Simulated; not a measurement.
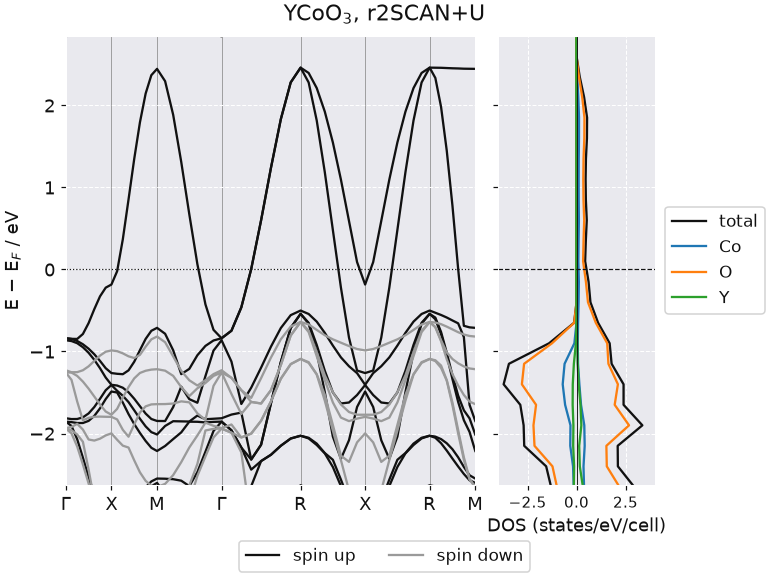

Band structure and density of states. Energies are counted from the Fermi level. The path runs straight from each named point to the next. The partial curves are projected on Löwdin-orthogonalised atomic shells. Spin-down states are drawn negative.

System: YCoO₃, space group Pm-3m, 5 atoms in the cell; a = 3.82 Å, b = 3.82 Å, c = 3.82 Å, α = 90.00°, β = 90.00°, γ = 90.00°.

Computed with an electronic-structure code: DFT with r2SCAN, PAW plane waves, Ueff = 6.92 eV on Co d, spin-polarised, 6×6×6 k mesh, 500 eV cutoff.

> What kind of electronic state is this?

A half-metal: spin-up bands cross the Fermi level, while the spin-down bands leave a gap of 3.48 eV along the path around it. The cell's moment is 2.0 μB, a whole number as a half-metal requires.

> On which lines of the path do bands cross the Fermi level?

Bands cross the Fermi level on X–M, M–Γ, Γ–R, R–X, X–R and R–M, and not on Γ–X.

The structure was built from a prototype or by substitution, so it need not be a known phase.

Timing: the run behind this (5 atoms in its input) took 2 min (wall time) on one thread (processor not recorded). The program was a development build.
